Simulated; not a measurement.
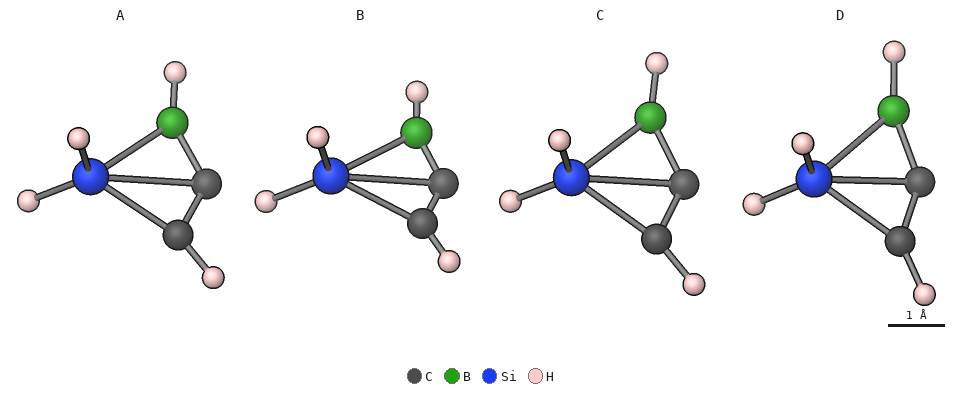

4 geometries from one relaxation of C₂H₄BSi (charge +1), in shuffled order. The picture is a ball-and-stick view, seen at a tilt.



Method: RKS PBE-D4/def2-SVP. Set-up: force threshold 0.03 eV/Å; at most 250 steps.

> Put them in the order of the run, from the start to the converged end.

B, A, C, D. They are steps 0, 2, 3, 7, at +21.792 eV, +2.610 eV, +0.727 eV relative to the last. The energy falls by 21.792 eV in 7 geometry steps. Largest force component: 47 eV/Å at the start, 0.013 eV/Å at the end. An H atom moves most after the best rigid fit: 0.80 Å. Largest moves by element: H 0.80 Å, B 0.43 Å, C 0.37 Å, Si 0.08 Å. Among the contacts that change: B–C 1.816 → 2.611 Å, B–H 0.823 → 1.195 Å, B–C 1.071 → 1.438 Å, C–C 0.961 → 1.317 Å. Among the angles between lasting bonds that change: C–Si–B 55.6° → 77.5°, C–B–Si 84.1° → 63.8°, C–C–H 118.6° → 138.3°. The run took 8 s on 2 threads of Intel Xeon Platinum 8488C (shared host).
